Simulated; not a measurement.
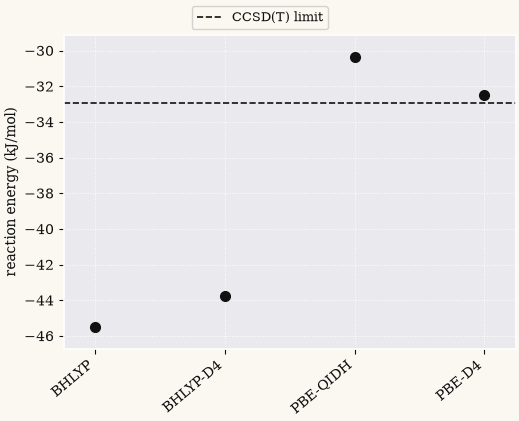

Electronic reaction energy of CH₅SSb (S[CH2][SbH2]) + SiH₄O (O[SiH3]) → SiSbH₅O ([SiH3][O][SbH2]) + CH₄S (CS) (SMILES in brackets) at several levels (functionals in def2-TZVPP unless a basis is named), isolated molecules at PBE0-D4 triple-zeta geometries, minima by their frequencies, no zero-point or thermal terms. The line is frozen-core CCSD(T) at the basis limit (MP2 extrapolated from triple and quadruple zeta, plus CCSD(T) less MP2 in a smaller set). PBE-QIDH holds a correlation term that converges slowly with the basis, so part of the distance to the limit is basis error. No dispersion term is added to BHLYP and PBE-QIDH. Core potentials past Kr.

Question: Which level comes closest to the line (CCSD(T) limit), and which misses most?

Answer: Closest PBE-D4 (−32.5 kJ/mol), against −33.0 kJ/mol; farthest BHLYP (−45.5 kJ/mol).

Question: What do zero-point energy and temperature add?

Answer: Zero-point change 1.1 kJ/mol; at 298.15 K and 1 bar the CCSD(T) limit plus thermal terms gives an enthalpy of reaction of −31.4 and a free energy of −36.6 kJ/mol (harmonic PBE0-D4 modes, ideal gas).

Caveats: outer-core shells are correlated without core-valence functions, which makes the correlated values less sure; spin-orbit coupling is left out, and with Sb it can shift these values.
